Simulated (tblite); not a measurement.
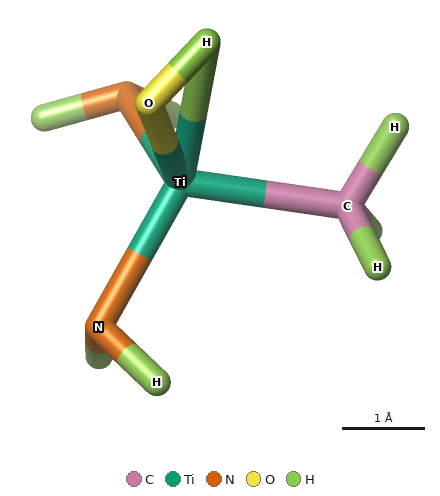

*The structure as given in the input (stick view, seen at a tilt). Sticks mark near contacts.*

## Run report: CH8N2OTi, energy and gradient calculation

- system: CH8N2OTi
- method: GFN1-xTB, R-SCC (tblite 0.8.0)

The geometry: force field.

### Input file (script.py)
```python
import json
import numpy as np
from ase.io import read
from tblite.ase import TBLite
from ase.units import kcal, mol as mol_
from ase.units import Debye

atoms = read("input.xyz")
start = atoms.get_positions()

atoms.calc = TBLite(method="GFN1-xTB", charge=0, max_iterations=100, mixer_damping=0.1)
print(f"Potential energy: {atoms.get_potential_energy() / (kcal / mol_):.6f} kcal/mol")
print(f"Dipole: {np.linalg.norm(atoms.get_dipole_moment()) / Debye:.4f} D")
for a, q in zip(atoms, atoms.get_charges()):
    print(f"{a.symbol}{a.index + 1} {q:+.4f}")
print("Forces (eV/angstrom):")
for a, F in zip(atoms, atoms.get_forces()):
    print(f"{a.symbol:<2} {F[0]:11.6f} {F[1]:11.6f} {F[2]:11.6f}")
json.dump(dict(energy=atoms.get_potential_energy(), forces=atoms.get_forces().tolist(), dipole=atoms.get_dipole_moment().tolist(), charges=atoms.get_charges().tolist(),
               symbols=atoms.get_chemical_symbols(), start=start.tolist(), final=atoms.positions.tolist()), open("results.json", "w"))
```

### File input.xyz
```
13

C     -1.588100     0.572700     0.204000
Ti     0.408600     0.144200    -0.226300
N      1.398900    -0.084400     1.526200
N      0.578100    -1.585700    -1.307000
O      1.223900     1.598500    -1.281700
H     -1.707100     1.675400     0.564700
H     -2.208200     0.517500    -0.732300
H     -1.986500    -0.062800     0.955700
H      0.770900    -0.513300     2.254000
H      2.189100    -0.783000     1.382600
H     -0.340200    -1.602700    -1.910700
H      0.391000    -2.367900    -0.604200
H      0.890100     2.456700    -0.809900
```

Machine: 1 thread of AMD EPYC (Zen 5), 16 GiB of memory available, shared host.

Launched with:
```bash
python script.py
```

### What the program printed
```
------------------------------------------------------------
  cycle        total energy    energy error   density error
------------------------------------------------------------
      1     -16.82500346213  -1.6930708E+01   8.2066828E-01
      2     -17.97400649703  -1.1490030E+00   6.7657871E-01
      3     -23.32532556856  -5.3513191E+00   1.5059901E+00
      4     -20.18322534909   3.1421002E+00   1.2698071E+00
      5     -20.69685632377  -5.1363097E-01   1.2953237E+00
      6     -17.65620499208   3.0406513E+00   4.9845935E-01
      7     -18.62856580050  -9.7236081E-01   2.4129041E-01
      8     -18.55822095326   7.0344847E-02   2.2952926E-01
      9     -18.74567898983  -1.8745804E-01   1.0681213E-01
     10     -18.71286358078   3.2815409E-02   1.3854481E-01
     11     -18.75909558408  -4.6232003E-02   7.3455479E-02
     12     -18.72640350361   3.2692080E-02   9.7055383E-02
     13     -18.74492124591  -1.8517742E-02   7.3402747E-02
     14     -18.75582008582  -1.0898840E-02   5.0430094E-02
     15     -18.75843407731  -2.6139915E-03   4.3611979E-02
     16     -18.76297483400  -4.5407567E-03   2.5275756E-02
     17     -18.76356957264  -5.9473863E-04   2.2399092E-02
     18     -18.76533962364  -1.7700510E-03   9.5058178E-03
     19     -18.76563482577  -2.9520213E-04   3.9071443E-03
     20     -18.76566326165  -2.8435884E-05   2.5359810E-03
     21     -18.76567208369  -8.8220422E-06   1.6926189E-03
     22     -18.76567291951  -8.3581170E-07   1.4744179E-03
     23     -18.76567582614  -2.9066348E-06   1.9398142E-04
     24     -18.76567475304   1.0730982E-06   6.2878378E-04
     25     -18.76567557914  -8.2610143E-07   3.6764008E-04
     26     -18.76567601829  -4.3914902E-07   4.6247115E-05
     27     -18.76567602259  -4.2939661E-09   2.9555799E-05
     28     -18.76567602497  -2.3833664E-09   1.1842525E-05
------------------------------------------------------------

 total:                                   0.008 sec
Potential energy: -11775.639490 kcal/mol
Dipole: 5.8498 D
C1 -0.2725
Ti2 +0.6902
N3 -0.5613
N4 -0.5313
O5 -0.6326
H6 +0.0516
H7 +0.0568
H8 +0.0580
H9 +0.2012
H10 +0.2137
H11 +0.1973
H12 +0.1945
H13 +0.3344
Forces (eV/angstrom):
C     0.550864    2.170388   -1.139806
Ti    1.983801    0.533939   -0.919575
N    -0.720372   -1.642424   -1.114584
N    -2.946100    0.458236    1.212503
O    -2.122770    0.351334    2.688118
H     0.127566   -1.697735   -0.415450
H     0.276097   -0.104922    0.841111
H    -0.643770   -0.535765    0.635565
H     0.979697    0.496679   -0.677756
H    -1.099572    1.081587    0.456967
H     2.115246   -0.161323    0.993323
H     0.439053    0.905455   -1.194031
H     1.060261   -1.855449   -1.366385
```

### Summary

- outcome: converged
- total energy: −18.765676 hartree
- largest force: 3.443 eV/Å
- dipole moment: 5.85 D
- peak memory: 0.092 GiB

Settings chosen away from the usual ones: mixer_damping.

Run time: the tblite run behind this (13 atoms in its input) took 0.32 s of wall time on one thread of AMD EPYC 9R45 (Zen 5). The machine was shared with other jobs.
